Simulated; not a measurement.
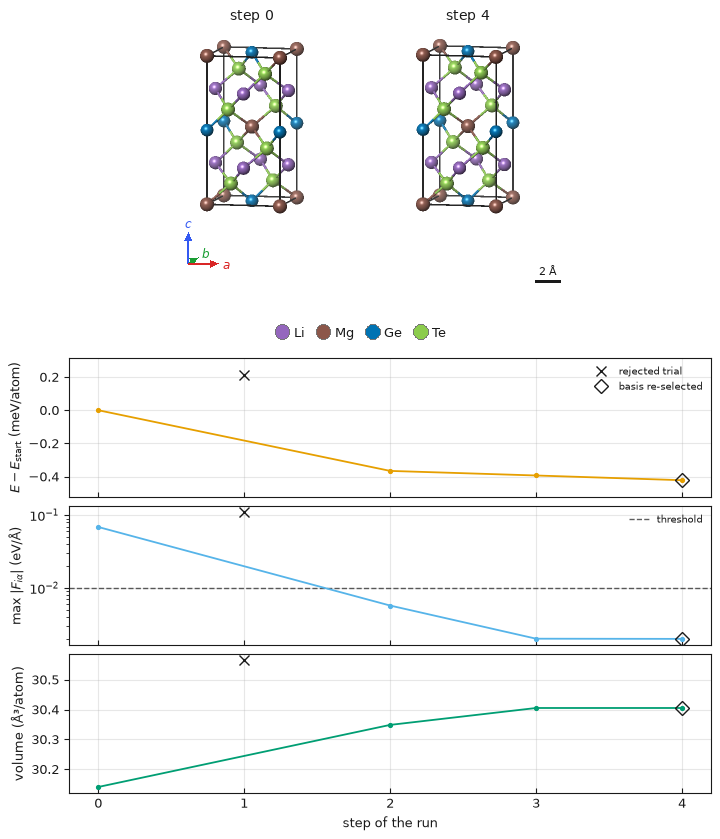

First and last geometry of a relaxation of a crystal of Li$_{2}$MgGeTe$_{4}$ (built on the stannite type), with the history of the run. The picture is a ball-and-stick view of the conventional cell (2 times the calculation's cell), seen slightly off an axis. Lengths and directions refer to the drawn axes.

Computed with an electronic-structure code, DFT, r2SCAN+rVV10, plane waves, PAW. (plane-wave cutoff 500 eV; k-point mesh 6 × 6 × 6; occupations fermi dirac; smearing width 0.03 eV; no spin polarisation; cell and atoms relaxed; force threshold 0.01 eV/Å; at most 120 steps)

**Read the history and describe the run.**

It converged. The largest moves relative to the cell, 0.017 Å, are those of Te atoms. Li and Mg and Ge stay in place. Cell: a = b 6.227 → 6.233 Å (+0.1 %), c 12.439 → 12.523 Å (+0.7 %). Volume +0.9 %. Near-neighbour distances that change, for instance: Li–Te 2.683 → 2.700 Å. The space group stays I-42m (No. 121). The energy falls by 0.4 meV per atom in 2 accepted moves (4 points after the start). The largest force component goes from 0.069 to 0.002 eV/Å. The pressure goes from 0.16 to 0.00 GPa. The line search rejected the trial step at point 1 of the run. At 1 point the geometry stayed and the basis and grid were re-selected for the new cell (energy shift of less than 0.05 meV per atom at most each time).

```csv
step,"E − E(0), meV/atom","largest force component, eV/Å","pressure, GPa","volume, Å³/atom",note
0,0.00,0.0690,0.16,30.141,
1,0.21,0.1101,-0.03,30.565,rejected
2,-0.37,0.0058,0.04,30.348,
3,-0.39,0.0020,0.00,30.405,
4,-0.42,0.0020,0.00,30.405,"same geometry, new basis"
```

Cost: the r2SCAN+rVV10 relaxation behind this (8 atoms in its input) needed 2.3 min of wall time on 4 threads of Arm Neoverse V1, with a peak memory of 1.8 GiB. Command: `dft run input.yaml --threads 4 --pin off --max-ram 4608MiB --backend cpu --events-out ev --progress --plain --runs-dir out`. The host was shared with other jobs. The program was a development build.
